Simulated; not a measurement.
# Structural relaxation of random alloy of the monolayer 2H MoS2-MoSe2 line, x = 0.5 (75 atoms)

Aim: bring random alloy of the monolayer 2H MoS2-MoSe2 line, x = 0.5 (75 atoms) to a nearby minimum of the energy and see what moves.

Program: an electronic-structure code. Level of theory: Kohn-Sham DFT, PBE, PAW (set soft_2, large core), plane waves. Results are calculated unless marked as measured.

## 1. The starting structure

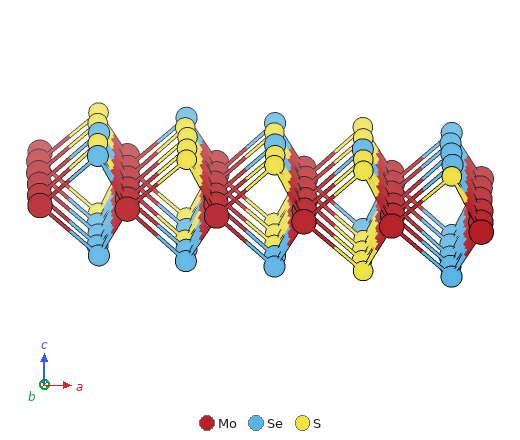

The starting structure, seen nearly edge on (molybdenum red, selenium blue, sulfur yellow). Bonds to atoms that aren't drawn are left out. Some periodic images of atoms are drawn too.

The cell holds 75 atoms: 25 Mo, 25 Se and 25 S. Cell: a = 16.250 Å, b = 16.250 Å, c = 18.500 Å, α = 90.0°, β = 90.0°, γ = 120.0°. It derives from MoS2 (monolayer 2H MoS2-MoSe2) and MoSe2, repeated 5×5×1. Monolayer 2H MoS2-MoSe2: 75 atoms, 25 of 50 S sites given to Se at random, cell and internal coordinates interpolated linearly between the end members (Vegard's rule); not relaxed, displaced by a Gaussian of 0.02 Å. Lattice constants are starting values near those of PBE. Vacuum lies along c.

Before any run, some limits are plain. The host structure and its lattice constant were typed by rule, without a check against the phase diagram. Only the Γ point is sampled in the main run, in a cell whose shortest periodic width is 14 Å.

## 2. Single point at the start

The forces at the start show how far the geometry lies from a minimum of this functional.

Input file input.yaml:

```yaml
crystal:
  lattice:
    - [16.25, 0.0, 0.0]
    - [-8.125, 14.07291, 0.0]
    - [0.0, 0.0, 18.5]
  atoms:
    - { symbol: Mo, position: [0.00156, 0.99913, 0.49943] }
    - { symbol: Se, position: [0.13263, 0.0679, 0.58494] }
    - { symbol: Se, position: [0.13494, 0.06558, 0.41291] }
    - { symbol: Mo, position: [0.00073, 0.20208, 0.49777] }
    - { symbol: S, position: [0.13266, 0.26612, 0.58866] }
    - { symbol: Se, position: [0.13186, 0.26642, 0.41162] }
    - { symbol: Mo, position: [0.00047, 0.40083, 0.49881] }
    - { symbol: Se, position: [0.13538, 0.46795, 0.58798] }
    - { symbol: Se, position: [0.13396, 0.46569, 0.41243] }
    - { symbol: Mo, position: [0.99866, 0.59962, 0.50057] }
    - { symbol: S, position: [0.1322, 0.6661, 0.58669] }
    - { symbol: Se, position: [0.13182, 0.66571, 0.41255] }
    - { symbol: Mo, position: [0.99879, 0.80033, 0.50179] }
    - { symbol: S, position: [0.13411, 0.86639, 0.58647] }
    - { symbol: S, position: [0.13362, 0.86907, 0.41262] }
    - { symbol: Mo, position: [0.19935, 0.00027, 0.50227] }
    - { symbol: S, position: [0.33392, 0.06754, 0.58776] }
    - { symbol: Se, position: [0.33209, 0.06504, 0.41219] }
    - { symbol: Mo, position: [0.20016, 0.20083, 0.50091] }
    - { symbol: S, position: [0.33468, 0.26707, 0.58839] }
    - { symbol: Se, position: [0.3333, 0.26845, 0.41312] }
    - { symbol: Mo, position: [0.19998, 0.40069, 0.49992] }
    - { symbol: S, position: [0.33581, 0.46883, 0.5898] }
    - { symbol: S, position: [0.33059, 0.46461, 0.41202] }
    - { symbol: Mo, position: [0.20082, 0.60125, 0.50034] }
    - { symbol: S, position: [0.33063, 0.66623, 0.58833] }
    - { symbol: Se, position: [0.33416, 0.66775, 0.41233] }
    - { symbol: Mo, position: [0.19989, 0.80027, 0.50044] }
    - { symbol: Se, position: [0.33366, 0.86684, 0.58671] }
    - { symbol: S, position: [0.33388, 0.86684, 0.41379] }
    - { symbol: Mo, position: [0.40161, 0.00026, 0.49959] }
    - { symbol: S, position: [0.53285, 0.06727, 0.58752] }
    - { symbol: Se, position: [0.53294, 0.06673, 0.4119] }
    - { symbol: Mo, position: [0.40054, 0.19936, 0.50132] }
    - { symbol: S, position: [0.53425, 0.26751, 0.58625] }
    - { symbol: Se, position: [0.53407, 0.26772, 0.41154] }
    - { symbol: Mo, position: [0.3997, 0.40005, 0.49852] }
    - { symbol: Se, position: [0.53432, 0.46787, 0.5865] }
    - { symbol: S, position: [0.53283, 0.4648, 0.41253] }
    - { symbol: Mo, position: [0.39881, 0.60159, 0.50044] }
    - { symbol: S, position: [0.53275, 0.66557, 0.58881] }
    - { symbol: S, position: [0.53443, 0.66403, 0.4139] }
    - { symbol: Mo, position: [0.40224, 0.80048, 0.4987] }
    - { symbol: Se, position: [0.53427, 0.86641, 0.58678] }
    - { symbol: S, position: [0.53221, 0.86745, 0.41342] }
    - { symbol: Mo, position: [0.5996, 0.00074, 0.49876] }
    - { symbol: S, position: [0.73435, 0.06673, 0.58723] }
    - { symbol: S, position: [0.73383, 0.0679, 0.41338] }
    - { symbol: Mo, position: [0.60075, 0.2002, 0.50008] }
    - { symbol: S, position: [0.73426, 0.267, 0.58817] }
    - { symbol: S, position: [0.73122, 0.26321, 0.41369] }
    - { symbol: Mo, position: [0.60301, 0.40063, 0.49989] }
    - { symbol: Se, position: [0.73308, 0.4665, 0.58745] }
    - { symbol: S, position: [0.73158, 0.46593, 0.41149] }
    - { symbol: Mo, position: [0.6001, 0.59958, 0.50054] }
    - { symbol: S, position: [0.73382, 0.66807, 0.58766] }
    - { symbol: S, position: [0.73468, 0.66397, 0.41187] }
    - { symbol: Mo, position: [0.60291, 0.80359, 0.49973] }
    - { symbol: S, position: [0.73323, 0.86635, 0.58887] }
    - { symbol: Se, position: [0.73346, 0.86763, 0.41222] }
    - { symbol: Mo, position: [0.79866, 0.00045, 0.50054] }
    - { symbol: S, position: [0.93485, 0.06651, 0.58677] }
    - { symbol: Se, position: [0.9342, 0.06701, 0.41287] }
    - { symbol: Mo, position: [0.80073, 0.20165, 0.5004] }
    - { symbol: Se, position: [0.93647, 0.26825, 0.58814] }
    - { symbol: Se, position: [0.93176, 0.26752, 0.41302] }
    - { symbol: Mo, position: [0.80174, 0.40148, 0.49957] }
    - { symbol: Se, position: [0.93395, 0.46587, 0.58955] }
    - { symbol: Se, position: [0.93044, 0.46416, 0.41078] }
    - { symbol: Mo, position: [0.79811, 0.59841, 0.50211] }
    - { symbol: Se, position: [0.93198, 0.66476, 0.58864] }
    - { symbol: Se, position: [0.93173, 0.66491, 0.41351] }
    - { symbol: Mo, position: [0.80046, 0.79938, 0.50152] }
    - { symbol: Se, position: [0.93464, 0.86896, 0.58798] }
    - { symbol: Se, position: [0.93533, 0.86682, 0.41125] }
kpoints:
  mp_grid: { grid: [1, 1, 1] }
hamiltonian:
  xc: pbe
  pseudopotentials: { kind: paw, core: large }
scf:
  occupations: { method: fermi_dirac, width: 0.025 }
output:
  forces: true
```

Run with:

```bash
$ dft run input.yaml --threads 6 --pin off --max-ram 102400MiB --backend cuda --events-out ev --progress --plain --runs-dir out
```

Numbers of over 12 decimals in the logs are rounded to 6 here.

What it wrote:

```text
Engine: dft, x86_64-unknown-linux-gnu
Pseudopotentials: kind: paw
Pseudopotential: Mo, paw, valence charge 14, recommended cutoff 420 eV (normal), Mo.paw
Pseudopotential: Se, paw, valence charge 6, recommended cutoff 420 eV (normal), Se.paw#standard-large-core
Pseudopotential: S, paw, valence charge 6, recommended cutoff 420 eV (normal), S.paw
[... 5 lines on functional and potentials left out ...]
device memory: the entry about to start is reckoned to put 7.0 GiB on a device that reports 78.0 GiB free
GPU FFT provider: cuFFT
GPU libraries: cuBLAS 13.8.2, cuFFT 12.4.0, cuSOLVER 12.3.4
Crystal: 75 atoms, lattice volume = 4230.669 Å³
Basis set: ecut = 420 eV, 82609 PW (Γ), exchange–correlation on 240×240×250 points (8 copies of the dense FFT grid, shifted against one another)
Bands: 400, of which v1, the nominal top of the filled ones, is band 325 counted from 1 (324 counted from 0)
Symmetry: 1 space group operations
Space group: P1 (ITA 1), of the structure as read, at distance tolerance 1.6e-4 Å
k-points: 1
[... 7 lines on functional and potentials left out ...]
Initial density: superposition of atomic densities (neutral atoms: chi_scale 0, normalization atom)
Initial wavefunctions: pseudopotential atomic-orbital guess
GPU buffer pool allocated for 1800000 grid points (all kernels)
GPU transforms: local potential and band sums: pruned to the plane-wave sphere, on 120×120×125
Functional: x = pbe(κ = 0.804, μ = 0.219515), c = pbe(β = 0.066725)
SCF iter   1: F=—  HF=-210994.592602 eV  |F-HF|=—  |Δ(HF+E_count)|=         —  Δρ=4.68e-2  dr2=1.44e2  ethr=3.10e-3  ⟨swp⟩=8.0  Hψ=2021  notcnv=0
preconditioner: auto → Resta (q_TF=auto, 1.997 Å⁻¹)  ε∞=3.2  [insulator: Δε(μ)=1.842 eV  Ē_g=8.198 eV  σ=0.025 eV  W_gap=1.00  n_scr=562 (ndim 8)  ℏωp=12.1 eV  f_vac=0.616  D(μ)=0.00/eV (n_scr^D=0)  ε∞_Penn≈3.2  vacuum switching on, ρ_ref=4.9e-3 e/Å³]
SCF iter   2: F=—  HF=-210978.898329 eV  |F-HF|=—  |Δ(HF+E_count)|=    1.57e1  Δρ=3.06e-2  dr2=1.28e2  ethr=3.10e-3  ⟨swp⟩=4.0  Hψ=863  notcnv=0  defer=67
SCF iter   3: F=—  HF=-210964.497190 eV  |F-HF|=—  |Δ(HF+E_count)|=    1.44e1  Δρ=1.28e-2  dr2=7.69e0  ethr=3.10e-3  ⟨swp⟩=4.0  Hψ=746  notcnv=0  defer=28
automatic band count: iteration 3 solves 377 bands in place of 400: the levels show a gap, and the empty bands left out lie too high to hold charge; the band table lists the bands solved (type scf.n_extra_bands for more)
SCF iter   4: F=—  HF=-210964.184577 eV  |F-HF|=—  |Δ(HF+E_count)|=   3.13e-1  Δρ=1.02e-2  dr2=1.57e1  ethr=1.18e-3  ⟨swp⟩=5.0  Hψ=1248  notcnv=0  defer=41
SCF iter   5: F=—  HF=-210962.875911 eV  |F-HF|=—  |Δ(HF+E_count)|=    1.31e0  Δρ=2.98e-3  dr2=5.24e-1  ethr=1.18e-3  ⟨swp⟩=4.0  Hψ=991  notcnv=0  defer=28
SCF iter   6: F=—  HF=-210962.844059 eV  |F-HF|=—  |Δ(HF+E_count)|=   3.19e-2  Δρ=1.99e-3  dr2=5.01e-1  ethr=8.06e-5  ⟨swp⟩=5.0  Hψ=799  notcnv=0  defer=28
SCF iter   7: F=—  HF=-210962.809390 eV  |F-HF|=—  |Δ(HF+E_count)|=   3.47e-2  Δρ=1.09e-3  dr2=1.17e-1  ethr=7.70e-5  ⟨swp⟩=4.0  Hψ=495  notcnv=0  defer=28
SCF iter   8: F=—  HF=-210962.799132 eV  |F-HF|=—  |Δ(HF+E_count)|=   1.03e-2  Δρ=2.72e-4  dr2=7.35e-3  ethr=1.81e-5  ⟨swp⟩=2.0  Hψ=542  notcnv=0  defer=28
SCF iter   9: F=—  HF=-210962.798067 eV  |F-HF|=—  |Δ(HF+E_count)|=   1.07e-3  Δρ=2.83e-4  dr2=8.23e-3  ethr=1.13e-6  ⟨swp⟩=3.0  Hψ=651  notcnv=0  defer=28
SCF iter  10: F=—  HF=-210962.798267 eV  |F-HF|=—  |Δ(HF+E_count)|=   2.00e-4  Δρ=1.39e-4  dr2=2.30e-3  ethr=1.13e-6  ⟨swp⟩=2.0  Hψ=509  notcnv=0  defer=28
SCF iter  11: F=—  HF=-210962.798640 eV  |F-HF|=—  |Δ(HF+E_count)|=   3.73e-4  Δρ=5.64e-5  dr2=2.84e-4  ethr=3.54e-7  ⟨swp⟩=2.0  Hψ=495  notcnv=0  defer=28
SCF iter  12: F=—  HF=-210962.797416 eV  |F-HF|=—  |Δ(HF+E_count)|=   1.22e-3  Δρ=2.08e-5  dr2=2.84e-5  ethr=4.37e-8  ⟨swp⟩=2.0  Hψ=524  notcnv=0  defer=28
SCF iter  13: F=—  HF=-210962.794483 eV  |F-HF|=—  |Δ(HF+E_count)|=   2.93e-3  Δρ=1.39e-5  dr2=1.37e-5  ethr=4.37e-9  ⟨swp⟩=3.0  Hψ=759  notcnv=0  defer=28
SCF iter  14: F=—  HF=-210962.794484 eV  |F-HF|=—  |Δ(HF+E_count)|=   2.24e-7  Δρ=8.35e-6  dr2=4.90e-6  ethr=2.11e-9  ⟨swp⟩=2.0  Hψ=507  notcnv=0  defer=28
SCF iter  15: F=—  HF=-210962.794484 eV  |F-HF|=—  |Δ(HF+E_count)|=   4.79e-7  Δρ=5.12e-6  dr2=2.44e-6  ethr=7.53e-10  ⟨swp⟩=2.0  Hψ=486  notcnv=0  defer=28
SCF iter  16: F=—  HF=-210962.794484 eV  |F-HF|=—  |Δ(HF+E_count)|=   9.60e-9  Δρ=3.18e-6  dr2=8.02e-7  ethr=3.76e-10  ⟨swp⟩=2.0  Hψ=489  notcnv=0  defer=28
SCF iter  17: F=-210962.794484 eV  HF=-210962.794484 eV  |F-HF|=1.49e-8  |Δ(HF+E_count)|=   5.70e-8  Δρ=1.54e-6  dr2=8.43e-8  ethr=1.54e-11  ⟨swp⟩=4.0  Hψ=1524  notcnv=0
SCF 1 converged in 17 iterations: F = -210962.794484 eV  dr2 = 8.43e-8
  greatest PAW one-centre occupation: 0.998 electrons in one spin orbital (limit 2), on the Mo atom at site 0 (counted from 0), in its partial waves of l = 0
SCF converged after 17 iterations
Free energy (F): -210962.794484 eV
Harris-Foulkes:  -210962.794484 eV  (|F-HF|=1.49e-8)
Internal energy: -210962.794484 eV  (E = F + TS)
E sigma→0 (E₀):  -210962.794484 eV
Fermi energy:    0.516693 eV
--- Per-component energies (eV) ---
  E_band       = -10695.520894
  E_kinetic    = 16222.690870
  E_local      = -340246.799277  (includes V_loc(G=0)·N_el)
  E_nonlocal   = 5622.229550
  E_hartree    = 160799.743080
  E_xc         = -11782.374330
  E_vxc        = -9961.438081  (∫ρ·V_xc dr)
  E_paw        = -150150.323356  (= ΣΔE_a)
  E_vpaw       = -3931.643902  (= ΣTr[D̂ρ^β])
  E_aug_tail   = 0.001247  (compensation charges beyond the density's cutoff)
  E_ewald      = 108572.037734
  E_smearing   = -0.000000  (= −TS)
  E_closure    = 0.000000  (closes the sum)
  Σ components = -210962.794484   (vs F -210962.794484, Δ=0.00e0)
--- Forces (eV/Å), atoms counted from 1 ---
  atom   1  Mo    -1.35464004     0.52934538     0.39458404
  atom   2  Se     0.17752287     0.03055949     2.43839228
  atom   3  Se    -0.05133391     0.32768946    -1.38643433
  atom   4  Mo     0.70232544    -0.85115374     2.56098515
  atom   5  S     -0.03498530     0.21873769    -1.40252713
  atom   6  Se     0.42176186     0.25438140    -1.21066335
  atom   7  Mo    -0.07672423     0.18254430     0.81168758
  atom   8  Se    -0.17360628    -0.07934625     1.03010058
  atom   9  Se    -0.05210320     0.43218074    -1.39765943
  atom  10  Mo     0.99659984    -0.12586284     0.49974618
  atom  11  S      0.05973746     0.21499031    -0.88355160
  atom  12  Se     0.03301124     0.26909976    -1.11764529
  atom  13  Mo     1.78622320     0.41704272    -0.63315882
  atom  14  S     -0.12942296    -0.04297202    -0.59755738
[...]
atom  74  Se    -0.15866579    -0.26822578     1.56518323
  atom  75  Se    -0.33815758    -0.34938590    -0.87955944
  max |Σ_I F_I| component: 1.44e-4 eV/Å
```

Elapsed: 5.1 s, on 1 × NVIDIA H100 80GB HBM3 with 6 threads of AMD EPYC 7R13 (Zen 3), shared host; peak memory 1.8 GiB.

Reading the cycles: dr2 is the Hartree energy of the density residual (eV), the measure of convergence; HF is the Harris–Foulkes estimate of the energy, which meets the free energy F at convergence.

That memory is the host's; the program planned up to 7 GiB on the GPU.

The program notes that potentials were chosen by core size.

Numbers from this run:

```
free energy            : -210962.7945 eV
free energy per atom   : -2812.8373 eV/atom
SCF cycles             : 17
r.m.s. force component : 0.805 eV/Å
longest force          : 2.789 eV/Å
Fermi energy           : 0.5167 eV
```

The r.m.s. force component of 0.80 eV/Å sets the starting point.

Length of the force by element:

```
element  coordination  atoms  mean length of the force (eV/Å)  spread  least  most
     Mo           all     25                             1.52   0.478  0.670  2.79
      S           all     25                             1.18   0.275  0.613  1.76
     Se           all     25                             1.30   0.349  0.750  2.44
```

## 3. Relaxation

The atoms are relaxed in the fixed cell, aiming at the force tolerance of the input.

input.yaml: that of step 2 with these lines changed.

```diff
@@ -16 +16,4 @@
   forces: true
+relax:
+  f_tol: 0.04
+  max_steps: 150
```

What it wrote:

```text
[...]
GPU FFT provider: cuFFT
GPU libraries: cuBLAS 13.8.2, cuFFT 12.4.0, cuSOLVER 12.3.4
Crystal: 75 atoms, lattice volume = 4230.669 Å³
Basis set: ecut = 420 eV, 82609 PW (Γ), exchange–correlation on 240×240×250 points (8 copies of the dense FFT grid, shifted against one another)
Bands: 400, of which v1, the nominal top of the filled ones, is band 325 counted from 1 (324 counted from 0)
Symmetry: 1 space group operations
[...]
k-points: 1
[...]
GPU buffer pool allocated for 1800000 grid points (all kernels)
[...]
SCF iter   1: F=—  HF=-210994.592595 eV  |F-HF|=—  |Δ(HF+E_count)|=         —  Δρ=4.68e-2  dr2=1.44e2  ethr=3.10e-3  ⟨swp⟩=8.0  Hψ=2021  notcnv=0
[...]
SCF iter  12: F=-210962.794472 eV  HF=-210962.794482 eV  |F-HF|=1.06e-5  |Δ(HF+E_count)|=   3.65e-6  Δρ=1.99e-5  dr2=2.51e-5  ethr=6.15e-9  ⟨swp⟩=3.0  Hψ=1466  notcnv=0
SCF 1 converged in 12 iterations: F = -210962.794472 eV  dr2 = 2.51e-5
[...]
relax step   1: F+E_penalty+E_count = -210962.79447184 eV  Δ(F+E_penalty+E_count) = +0.000e0 eV  max|allowed force component| = 2.561e0 eV/Å  Δτ_max = 0.0000 Å  (12 SCF iters, dr2 threshold 4.00e-5 eV, accepted)
[...]
relax step   2: F+E_penalty+E_count = -210965.54083935 eV  Δ(F+E_penalty+E_count) = -2.746e0 eV  max|allowed force component| = 1.342e0 eV/Å  Δτ_max = 0.1939 Å  (9 SCF iters, dr2 threshold 1.00e-4 eV, accepted)
[...]
relax step   3: F+E_penalty+E_count = -210966.33778924 eV  Δ(F+E_penalty+E_count) = -7.969e-1 eV  max|allowed force component| = 7.696e-2 eV/Å  Δτ_max = 0.0892 Å  (8 SCF iters, dr2 threshold 1.00e-4 eV, accepted)
[...]
relax step   4: F+E_penalty+E_count = -210966.34062327 eV  Δ(F+E_penalty+E_count) = -2.834e-3 eV  max|allowed force component| = 3.986e-3 eV/Å  Δτ_max = 0.0072 Å  (10 SCF iters, accepted)
SCF converged after 10 iterations
Free energy (F): -210966.340623 eV
[...]
Internal energy: -210966.340623 eV  (E = F + TS)
E sigma→0 (E₀):  -210966.340623 eV
Fermi energy:    0.571289 eV
[...]
--- Forces (eV/Å), atoms counted from 1 ---
  atom   1  Mo    -0.00024630    -0.00233943    -0.00075340
  atom   2  Se    -0.00007952     0.00109562    -0.00087697
  atom   3  Se    -0.00032147    -0.00055981    -0.00079011
  atom   4  Mo    -0.00083238     0.00048299     0.00374705
  atom   5  S     -0.00149433    -0.00041582    -0.00041030
  atom   6  Se     0.00008932     0.00041720    -0.00237352
  atom   7  Mo    -0.00040401    -0.00123168    -0.00019410
  atom   8  Se    -0.00086529     0.00085787    -0.00126068
  atom   9  Se    -0.00131673     0.00004688     0.00040894
  atom  10  Mo    -0.00059789    -0.00263741     0.00071377
  atom  11  S      0.00121277    -0.00082510    -0.00022592
  atom  12  Se     0.00050161    -0.00159494     0.00010504
  atom  13  Mo    -0.00065494     0.00167684    -0.00015116
  atom  14  S      0.00139933     0.00001884     0.00071081
[...]
atom  74  Se    -0.00090343    -0.00017720    -0.00023342
  atom  75  Se    -0.00044416    -0.00108707    -0.00130685
  max |Σ_I F_I| component: 3.62e-5 eV/Å
--- Relaxed structure (4 steps of the walk, 4 accepted, 0 SCFs on fresh bases) ---
  F+E_penalty+E_count = -210966.34062327 eV   max|allowed force component| = 3.986e-3 eV/Å
  atoms:
    - { symbol: Mo, position: [-0.00135405, 1.000558, 0.498912] }
    - { symbol: Se, position: [0.134613, 0.068402, 0.589776] }
    - { symbol: Se, position: [0.133587, 0.065344, 0.407804] }
    - { symbol: Mo, position: [0.000560351, 0.199242, 0.498226] }
[...]
- { symbol: Se, position: [0.931751, 0.864236, 0.409527] }
```

It took 13 s on 1 × NVIDIA H100 80GB HBM3 with 6 threads; peak memory 1.8 GiB; 18 s of CPU time.

That memory is the host's; the program planned up to 7 GiB on the GPU.

The steps of the relaxation:

```
step  energy less that of the first step (eV)  largest force component (eV/Å)
   1                                   0.0000                          2.5610
   2                                  -2.7464                          1.3419
   3                                  -3.5433                          0.0770
   4                                  -3.5462                          0.0040
```

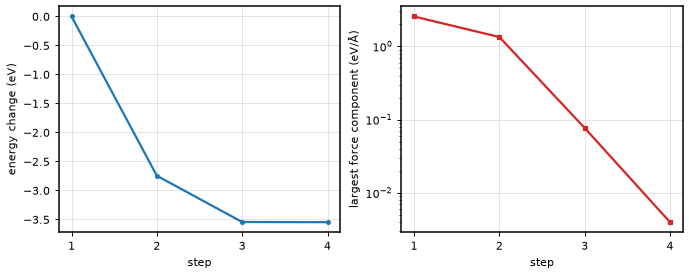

Energy and largest force along the relaxation.

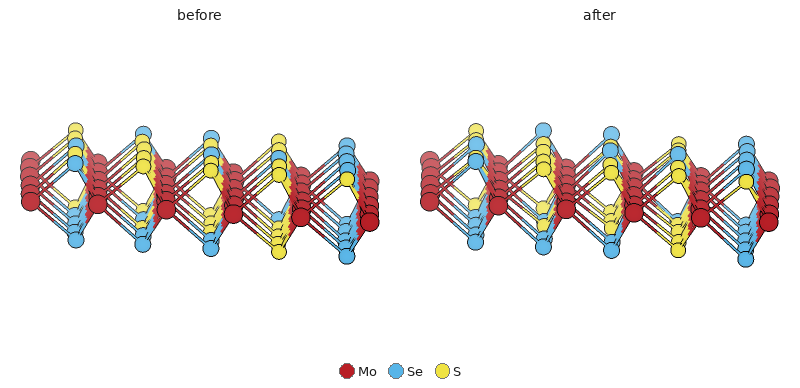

The structure before and after the relaxation, drawn at the same scale. Bonds to atoms that aren't drawn are left out.

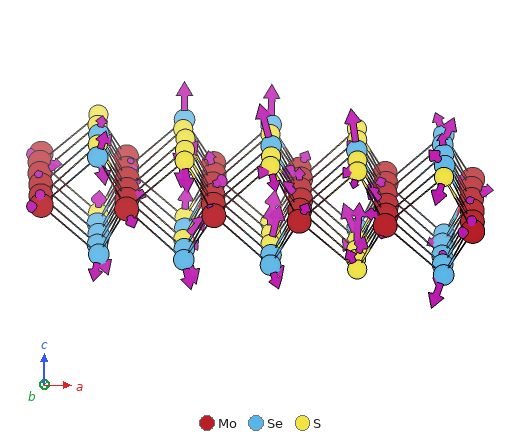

Displacements in the relaxation, exaggerated; the longest in the cell stands for 0.19 Å. Bonds to atoms that aren't drawn are left out. Some periodic images of atoms are drawn too.

The atoms that moved most (Å):

```
atom      dx      dy      dz  length
 S54   0.005   0.019   0.190   0.191
Se38  -0.036  -0.026   0.166   0.172
Se53  -0.015  -0.021   0.165   0.167
  S5   0.029   0.009  -0.161   0.164
 S39   0.006   0.064   0.148   0.161
Se44  -0.002   0.009   0.156   0.156
 S57  -0.063   0.000   0.137   0.151
 S20  -0.011  -0.011  -0.146   0.147
```

The relaxation changed the energy by -47.3 meV/atom, and atoms moved by 0.095 Å r.m.s., 0.19 Å at most.

(Part 1 of 3 ends here.)

[Logs are printed without paths, hosts, clocks, repeated set-up lines and the standing remarks that a program may print on its own settings, such as how far it seeks lower states.]

[Hosts, paths, dates, database ids (printed as entryN), source tags and the programs' standing remarks are cut or masked in the printed files.]
